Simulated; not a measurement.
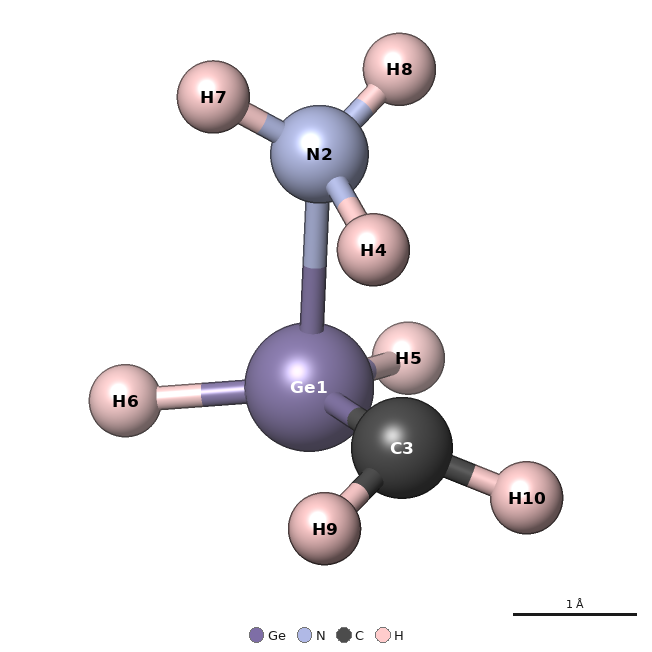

Figure made from data computed with an electronic-structure code.

Orthographic view with a scale bar. Geometry: start.

Give an XYZ file in the frame of the picture: x to the right, y up, z towards the viewer, origin at the mean of the atomic positions.

```xyz
10
CH7GeN
Ge  -0.25  -0.56  -0.81
N   -0.17   1.35   0.08
C    0.51  -1.05   0.84
H    0.27   0.57   0.86
H    0.56  -0.32  -2.10
H   -1.76  -0.67  -1.13
H   -1.04   1.82   0.34
H    0.48   2.04  -0.29
H   -0.13  -1.72   1.45
H    1.53  -1.46   0.76
```

Run time: a run of the PBE0-D4/def2-SVP calculation behind this (10 atoms in its input) took 78 s on 4 threads of Arm Neoverse V1. The host was shared with other jobs. The program was a development build.
